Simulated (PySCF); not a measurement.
## NMR shielding calculation, with input and output: C3H9BClNO

The run: NMR shielding calculation of C3H9BClNO, SMILES COB(Cl)N(C)C. Method and program: GIAO PBE0/cc-pVDZ NMR shielding, non-relativistic, gas phase (PySCF 2.14.0).

The geometry comes from this level: GFN2-xTB. Figures and captions count atoms from 1; the log counts them from 0 in places.

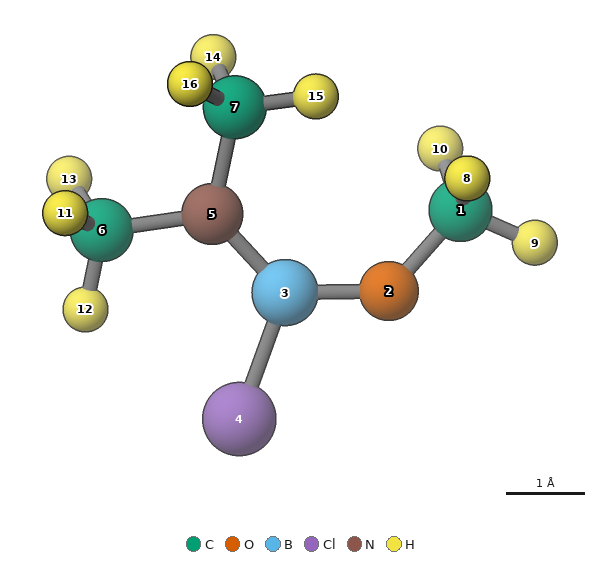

Figure 1. The structure as given in the input (ball-and-stick view, seen at a tilt; atoms are numbered from 1 in the order of the input).

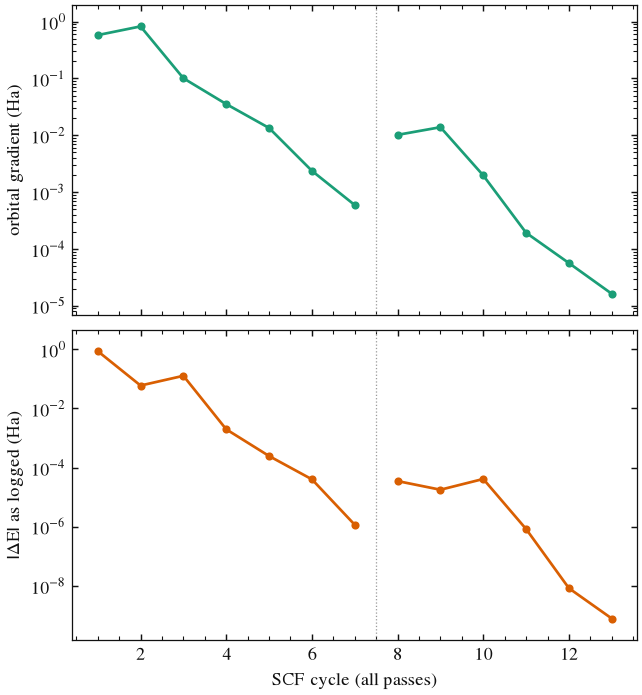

Figure 2. Convergence of the self-consistent field: orbital gradient and size of the energy change against the SCF cycle. The dotted line marks the change from a coarse to the final integration grid. The first 7 cycles use a coarse grid, the final grid takes over at cycle 8, and the field converges after 13 cycles in all.

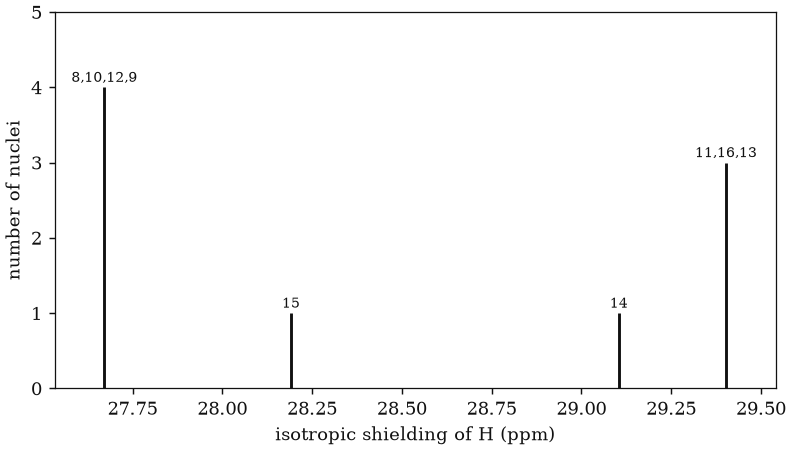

Figure 3. Isotropic shieldings of the hydrogen nuclei in this fixed geometry, labelled by atom number; shielding grows to the right, so chemical shift grows to the left. The least shielded is H8 (27.6 ppm), the most shielded H13 (29.4 ppm).

The input and output of the run follow.

### Input file
```
{"job": {"kind": "nmr", "xc": "PBE0", "basis": "cc-pVDZ", "pop": false}, "charge": 0, "multiplicity": 1}
C      2.477510     0.156291    -0.188851
O      1.660388    -0.974714    -0.040330
B      0.323088    -1.122783     0.026746
Cl    -0.097930    -2.832834     0.064038
N     -0.720684    -0.184946     0.068746
C     -2.125295    -0.550722     0.027970
C     -0.573305     1.255361     0.147114
H      2.517162     0.736541     0.738153
H      3.481171    -0.209748    -0.414628
H      2.138751     0.794222    -1.009534
H     -2.625237    -0.222104     0.943515
H     -2.228122    -1.627329    -0.065178
H     -2.608483    -0.067681    -0.825848
H     -0.912137     1.725514    -0.782264
H      0.456124     1.537503     0.331908
H     -1.188384     1.639549     0.966186
```

The first line tells a small driver script what to run in PySCF; the rest is the geometry in Å.

Launched with:
```bash
OMP_NUM_THREADS=1 python <driver script> task.json out
```

### Output
```
coarse grid: 13696 points
cycle   1  E = -734.3241258935  dE =  8.675e-01  |g| = 5.785e-01  |ddm| = 7.189e+00
cycle   2  E = -734.2646078332  dE =  5.952e-02  |g| = 8.229e-01  |ddm| = 1.863e+00
cycle   3  E = -734.3916464194  dE = -1.270e-01  |g| = 1.008e-01  |ddm| = 9.995e-01
cycle   4  E = -734.3936131882  dE = -1.967e-03  |g| = 3.541e-02  |ddm| = 1.997e-01
cycle   5  E = -734.3938588503  dE = -2.457e-04  |g| = 1.345e-02  |ddm| = 6.178e-02
cycle   6  E = -734.3938988977  dE = -4.005e-05  |g| = 2.372e-03  |ddm| = 2.243e-02
cycle   7  E = -734.3939000583  dE = -1.161e-06  |g| = 5.931e-04  |ddm| = 4.435e-03
final grid: 127128 points
cycle   8  E = -734.4121551904  dE = -3.490e-05  |g| = 1.018e-02  |ddm| = 6.395e-02
cycle   9  E = -734.4121373935  dE =  1.780e-05  |g| = 1.388e-02  |ddm| = 3.499e-02
cycle  10  E = -734.4121785149  dE = -4.112e-05  |g| = 1.968e-03  |ddm| = 1.937e-02
cycle  11  E = -734.4121793482  dE = -8.332e-07  |g| = 1.928e-04  |ddm| = 2.915e-03
cycle  12  E = -734.4121793565  dE = -8.288e-09  |g| = 5.653e-05  |ddm| = 4.645e-04
cycle  13  E = -734.4121793572  dE = -7.831e-10  |g| = 1.630e-05  |ddm| = 1.421e-04
converged SCF energy = -734.4121793572

GIAO shielding tensors (ppm)
atom      isotropic    diamagn.    paramagn.     s11        s22        s33       span
  0 C      145.564     245.387     -99.822    121.184    125.147    190.362     69.179
  1 O      263.109     381.113    -118.004    175.983    264.022    349.321    173.337
  2 B       91.871     207.246    -115.375     75.315     94.339    105.957     30.642
  3 Cl     903.827    1150.539    -246.712    801.396    915.667    994.417    193.022
  4 N      198.240     309.388    -111.148    141.105    223.287    230.329     89.224
  5 C      155.397     245.768     -90.371    130.054    141.817    194.318     64.264
  6 C      161.259     248.622     -87.363    141.053    147.317    195.408     54.355
  7 H       27.648      30.666      -3.018     23.806     25.609     33.528      9.722
  8 H       27.708      27.596       0.112     23.150     26.058     33.916     10.766
  9 H       27.648      31.719      -4.071     23.562     26.234     33.148      9.586
 10 H       29.388      29.401      -0.012     25.707     26.805     35.652      9.945
 11 H       27.682      30.413      -2.731     21.178     30.676     31.192     10.013
 12 H       29.419      29.538      -0.118     25.746     26.796     35.715      9.969
 13 H       29.104      31.234      -2.130     25.282     26.469     35.560     10.278
 14 H       28.191      34.284      -6.092     22.611     29.176     32.786     10.174
 15 H       29.400      30.875      -1.475     25.501     27.034     35.664     10.163
```

### Key numbers

```tsv
quantity	value
outcome	converged
total energy	−734.412179 hartree
HOMO	−6.82 eV
LUMO	1.61 eV
dipole moment	3.69 D
isotropic shielding, C	145.6 to 161.3 ppm
isotropic shielding, O	263.1 ppm
isotropic shielding, B	91.9 ppm
isotropic shielding, Cl	903.8 ppm
isotropic shielding, N	198.2 ppm
hardware	1 CPU thread, shared host
wall time	13 s
peak memory	0.75 GiB
```

Hardware used: one thread of Intel Xeon Platinum 8488C. The machine was shared with other jobs.
